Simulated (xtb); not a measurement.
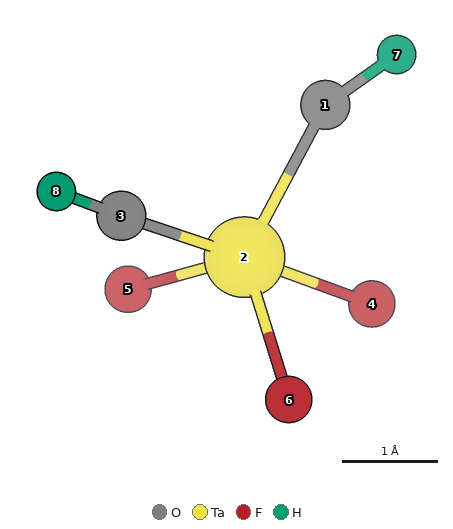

*The structure as given in the input (ball-and-stick view, seen at a tilt; atoms are numbered from 1 in the order of the input). Sticks mark near contacts.*

Bond lengths as drawn: F–Ta 1.86 to 1.87 Å, H–O 0.95 to 0.96 Å and O–Ta 1.78 to 1.82 Å.

TaH₂O₂F₃: frequency calculation (part 1 of 2)

- system: TaH₂O₂F₃, SMILES [OH][Ta]([OH])([F])([F])[F]
- method: GFN2-xTB (xtb 6.7.1)

The geometry was optimised with GFN2-xTB.

**Input (struc.xyz)**
```
8

O     -0.72165    -1.26286    -0.56919
Ta    -0.03736     0.35008    -0.06245
O      1.19406    -0.38122     0.99779
F     -1.31401     1.15120    -1.16346
F      1.25752     1.24492    -1.05580
F     -0.74901     1.34278     1.34192
H     -1.38268    -1.70668    -1.10451
H      1.84524    -0.79532     1.55981
```

**File detailed.inp**
```
$hess
   sccacc=0.3
$end
```

Run as:
```bash
xtb struc.xyz --input detailed.inp --hess --gfn 2 | tee xtb.out
```

**What the program printed**
```
* xtb version 6.7.1
   ID    Z sym.   atoms
    1    8 O      1, 3
    2   73 Ta     2
    3    9 F      4-6
    4    1 H      7, 8

           -------------------------------------------------
          |                Calculation Setup                |
           -------------------------------------------------

          program call               : xtb struc.xyz --input detailed.inp --hess --gfn 2
          coordinate file            : struc.xyz
          omp threads                :                     1

           -------------------------------------------------
          |                 G F N 2 - x T B                 |
           -------------------------------------------------

      * Hamiltonian:
        H0-scaling (s, p, d)           1.850000    2.230000    2.230000
        zeta-weighting                 0.500000
      * Dispersion:
        s8                             2.700000
        a1                             0.520000
        a2                             5.000000
        s9                             5.000000
      * Repulsion:
        kExp                           1.500000    1.000000
        rExp                           1.000000
      * Coulomb:
        alpha                          2.000000
        third order                    shell-resolved
        anisotropic                    true
        a3                             3.000000
        a5                             4.000000
        cn-shift                       1.200000
        cn-exp                         4.000000
        max-rad                        5.000000

          ...................................................
          :                      SETUP                      :
          :.................................................:
          :  # basis functions                  32          :
          :  # atomic orbitals                  31          :
          :  # shells                           15          :
          :  # electrons                        40          :
          :  max. iterations                   250          :
          :  Hamiltonian                  GFN2-xTB          :
          :  restarted?                      false          :
          :  GBSA solvation                  false          :
          :  PC potential                    false          :
          :  electronic temp.          300.0000000     K    :
          :  accuracy                    1.0000000          :
          :  -> integral cutoff          0.2500000E+02      :
          :  -> integral neglect         0.1000000E-07      :
          :  -> SCF convergence          0.1000000E-05 Eh   :
          :  -> wf. convergence          0.1000000E-03 e    :
          :  Broyden damping             0.4000000          :
          :  net charge                          0          :
          :  unpaired electrons                  0          :
          ...................................................

 iter      E             dE          RMSdq      gap      omega  full diag
   1    -25.5156286 -0.255156E+02  0.674E+00    4.72       0.0  T
   2    -25.6103692 -0.947406E-01  0.518E+00    6.25       1.0  T
   3    -25.6220839 -0.117147E-01  0.314E+00    5.99       1.0  T
   4    -25.6223266 -0.242691E-03  0.639E-01    6.00       1.0  T
   5    -25.6225742 -0.247566E-03  0.393E-01    6.03       1.0  T
   6    -25.6227196 -0.145429E-03  0.204E-01    6.09       1.0  T
   7    -25.6227470 -0.273841E-04  0.275E-02    6.08       1.3  T
   8    -25.6227476 -0.652055E-06  0.136E-02    6.08       2.6  T
   9    -25.6227478 -0.205740E-06  0.496E-03    6.08       7.1  T
  10    -25.6227478 -0.651654E-08  0.144E-03    6.08      24.5  T
  11    -25.6227478 -0.122618E-09  0.616E-04    6.08      57.4  T
  12    -25.6227478 -0.402956E-09  0.183E-04    6.07     192.9  T

   *** convergence criteria satisfied after 12 iterations ***

         #    Occupation            Energy/Eh            Energy/eV
      -------------------------------------------------------------
         1        2.0000           -0.8507412             -23.1498
       ...           ...                  ...                  ...
        14        2.0000           -0.5047307             -13.7344
        15        2.0000           -0.5009793             -13.6323
        16        2.0000           -0.4899634             -13.3326
        17        2.0000           -0.4886802             -13.2977
        18        2.0000           -0.4879238             -13.2771
        19        2.0000           -0.4848418             -13.1932
        20        2.0000           -0.4795641             -13.0496 (HOMO)
        21                         -0.2563142              -6.9747 (LUMO)
        22                         -0.2495552              -6.7907
        23                         -0.2306784              -6.2771
        24                         -0.2005916              -5.4584
        25                         -0.0851454              -2.3169
       ...                                ...                  ...
        31                          0.7040719              19.1588
      -------------------------------------------------------------
                  HL-Gap            0.2232498 Eh            6.0749 eV
             Fermi-level           -0.3679392 Eh          -10.0121 eV

 SCC (total)                   0 d,  0 h,  0 min,  0.012 sec
 SCC setup                      ...        0 min,  0.000 sec (  0.843%)
 Dispersion                     ...        0 min,  0.000 sec (  0.298%)
 classical contributions        ...        0 min,  0.000 sec (  0.127%)
 integral evaluation            ...        0 min,  0.001 sec ( 10.878%)
 iterations                     ...        0 min,  0.006 sec ( 47.749%)
 molecular gradient             ...        0 min,  0.005 sec ( 38.419%)
 printout                       ...        0 min,  0.000 sec (  1.551%)

         :::::::::::::::::::::::::::::::::::::::::::::::::::::
         ::                     SUMMARY                     ::
         :::::::::::::::::::::::::::::::::::::::::::::::::::::
         :: total energy             -25.557661205074 Eh    ::
         :: gradient norm              0.000074648291 Eh/a0 ::
         :: HOMO-LUMO gap              6.074937534544 eV    ::
         ::.................................................::
         :: SCC energy               -25.622744108172 Eh    ::
         :: -> isotropic ES            0.133387429203 Eh    ::
         :: -> anisotropic ES         -0.003682635994 Eh    ::
         :: -> anisotropic XC         -0.000776794878 Eh    ::
         :: -> dispersion             -0.003887153265 Eh    ::
         :: repulsion energy           0.065082903098 Eh    ::
         :: add. restraining           0.000000000000 Eh    ::
         :: total charge               0.000000000000 e     ::
         :::::::::::::::::::::::::::::::::::::::::::::::::::::

           -------------------------------------------------
          |                Numerical Hessian                |
           -------------------------------------------------
step length          :   0.00500
SCC accuracy         :   0.30000
Hessian scale factor :   1.00000
frozen atoms in %    :   0.00000    0
RMS gradient         :   0.00007
estimated CPU  time      0.01 min

writing file <hessian>.

 projected vibrational frequencies (cm⁻¹)
eigval :       -0.00    -0.00    -0.00    -0.00     0.00     0.00
eigval :       89.07   114.95   130.03   176.57   221.86   246.25
eigval :      259.47   335.19   389.96   393.74   419.10   441.12
eigval :      450.93   459.00   548.03   612.45  3621.72  3695.33
           -------------------------------------------------
          |                Property Printout                |
           -------------------------------------------------

    * Orbital Energies and Occupations

         #    Occupation            Energy/Eh            Energy/eV
      -------------------------------------------------------------
         1        2.0000           -0.8507407             -23.1498
       ...           ...                  ...                  ...
         8        2.0000           -0.5247597             -14.2794
         9        2.0000           -0.5188896             -14.1197
        10        2.0000           -0.5179634             -14.0945
        11        2.0000           -0.5123957             -13.9430
        12        2.0000           -0.5118777             -13.9289
        13        2.0000           -0.5083235             -13.8322
        14        2.0000           -0.5047308             -13.7344
        15        2.0000           -0.5009795             -13.6323
        16        2.0000           -0.4899636             -13.3326
        17        2.0000           -0.4886797             -13.2977
        18        2.0000           -0.4879237             -13.2771
        19        2.0000           -0.4848423             -13.1932
        20        2.0000           -0.4795644             -13.0496 (HOMO)
        21                         -0.2563139              -6.9747 (LUMO)
        22                         -0.2495548              -6.7907
        23                         -0.2306781              -6.2771
        24                         -0.2005914              -5.4584
        25                         -0.0851452              -2.3169
        26                          0.1026271               2.7926
        27                          0.1568790               4.2689
        28                          0.3685510              10.0288
        29                          0.6271721              17.0662
        30                          0.6414244              17.4540
        31                          0.7040725              19.1588
      -------------------------------------------------------------
                  HL-Gap            0.2232504 Eh            6.0750 eV
             Fermi-level           -0.3679392 Eh          -10.0121 eV

     #   Z          covCN         q      C6AA      α(0)
     1   8 O        1.527    -0.589    25.006     6.745
     2  73 Ta       3.431     1.685   139.984    18.116
     3   8 O        1.528    -0.599    25.231     6.775
     4   9 F        0.659    -0.441    14.069     4.427
     5   9 F        0.659    -0.396    13.497     4.336
     6   9 F        0.659    -0.396    13.497     4.336
     7   1 H        0.812     0.371     0.540     1.153
     8   1 H        0.809     0.364     0.557     1.172

 Mol. C6AA /au·bohr⁶  :       1175.377069
 Mol. C8AA /au·bohr⁸  :      64066.607781
 Mol. α(0) /au        :         47.061340

Wiberg/Mayer (AO) data.
largest (>0.10) Wiberg bond orders for each atom
```

The xtb run behind this (8 atoms in its input) needed 0.59 s on one thread of Intel Xeon at 2.5 GHz (Skylake/Cascade Lake). The host was shared, so the time is rough.
